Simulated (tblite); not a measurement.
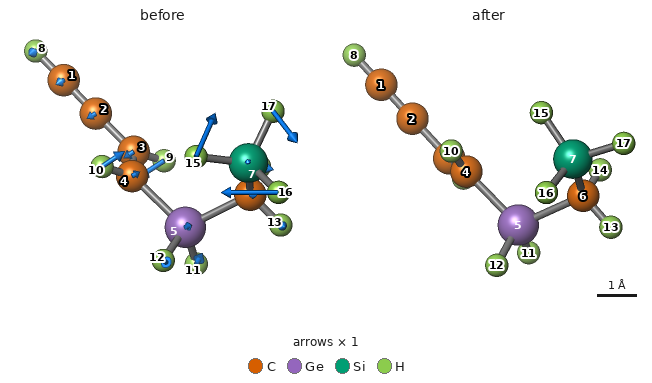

The structure of C5H10GeSi before (left) and after (right) a relaxation, at one scale. The blue arrows give the displacements, at their true length.

The picture is a ball-and-stick view, seen from a free direction.

All numbers below come from GFN2-xTB geometry optimisation, gas phase (tblite 0.8.0). 

> Describe what moved and what it gained.

Over 130 geometry steps the energy falls by 29.8 kJ/mol. The largest move after the best rigid fit is that of H16, 1.50 Å. Largest moves by element: H 1.50 Å, C 0.33 Å, Ge 0.24 Å, Si 0.13 Å. Near-neighbour distances that change, for instance: C6–Si7 1.843 → 1.898 Å, Ge5–H12 1.552 → 1.508 Å, C6–H14 1.132 → 1.090 Å, Ge5–C6 1.936 → 1.975 Å. Among the angles between lasting bonds that change: C3–C4–Ge5 118.2° → 123.5°, C6–Si7–H15 114.7° → 109.6°, C4–Ge5–H11 113.0° → 108.5°. Among other motions, groups turn about C6–Si7 by about 50°, C4–Ge5 by about 35°.

The GFN2-xTB geometry optimisation behind this (17 atoms in its input) took 1.7 s of wall time on one thread of Arm Neoverse N1, with a peak memory of 0.18 GiB. The host was shared with other jobs.
